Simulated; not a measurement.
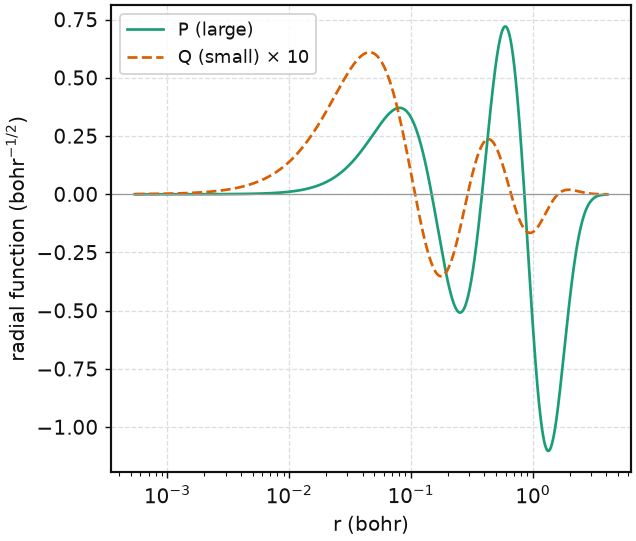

The Np²²⁺ ion; electrons: [Xe] 4f14 5d2 6d1 (5d3/2: 2, 6d3/2: 1). Theory: Dirac Kohn-Sham, BLYP, spin-unpolarised, spherical densities, point nucleus (computed with the in-house radial solver).

```
Z 93
configuration [Xe] 4f14 5d2 6d1
relativity Dirac
functional b88,lyp
spin unpolarised
j_filling energy
nucleus point
c 137.035999084
```

The plot shows the large and small radial components of one occupied spinor.

### Which spinor (n, l, j) is it?

It is 6d3/2. The spinor has κ = 2: the large component has l = 2 and 3 radial nodes (r = 0.148, 0.382 and 0.852 bohr), the small one has l = 1. The small component carries 0.050 % of the norm; ⟨r⟩ = 1.31 bohr and the eigenvalue is −326.2 eV. The nodes of P give n − l − 1 and its extent picks the shell; Q has as many nodes as P for κ < 0 and one more for κ > 0.

Run time: the run behind this took 0.24 s of wall time on one thread (processor not recorded).
